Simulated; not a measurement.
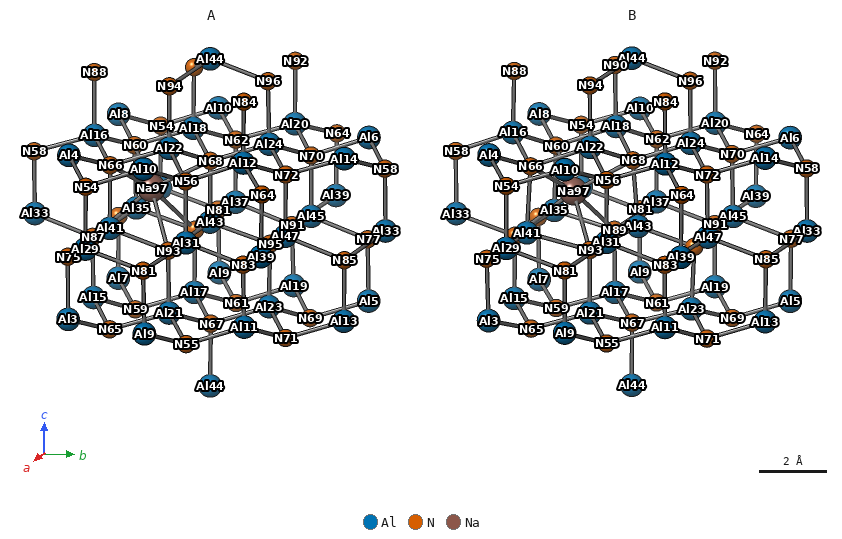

Two geometries of a defect cell of composition Al48N48Na, drawn at one scale. One is the start of a relaxation, the other its converged end. The picture is a ball-and-stick view of the atoms within 5.8 Å of the atom that moves most (axes of the cell of the calculation (origin shifted)), seen slightly off an axis.

Theory: DFT, PBEsol, PAW, plane waves. Set-up: plane-wave cutoff 420 eV; k-point mesh 1 × 1 × 1; mesh shifted by (0.25, 0.25, 0.25); collinear spin; atoms relaxed in a fixed cell; force threshold 0.03 eV/Å; at most 80 steps.

Which of the two is the end point?

Answer. Structure B is the relaxed one. The largest move is that of an Al atom, 0.25 Å along [0 2 −1]. Largest moves by element: Al 0.25 Å, N 0.13 Å, Na 0.10 Å. The cell stays as it was. Some distances before and after: Al–Na 2.323 → 2.517 Å, Al–Na 2.034 → 2.219 Å, Al–N 1.869 → 2.013 Å, Al–Na 2.080 → 2.216 Å. Among the angles between lasting bonds that change: Al–N–Al 110.3° → 124.1°, Al–N–Al 110.8° → 124.3°, N–Al–N 108.6° → 117.4°. Over 7 geometry steps the energy falls by 3.209 eV per cell of the calculation. Largest force component: 5.6 eV/Å at the start, 0.025 eV/Å at the end.

Time and hardware: the PBEsol relaxation behind this (97 atoms in its input) needed 8.5 s of wall time on one NVIDIA GB200 GPU, with 8 threads of Arm Neoverse V2. The command was `dft run in.yaml --threads 8 --pin off --max-ram 118750MiB --runs-dir r --events-out ev --progress --plain --backend cuda --devices 0, --max-vram 170GiB`. The host was shared, and the program was a development build.
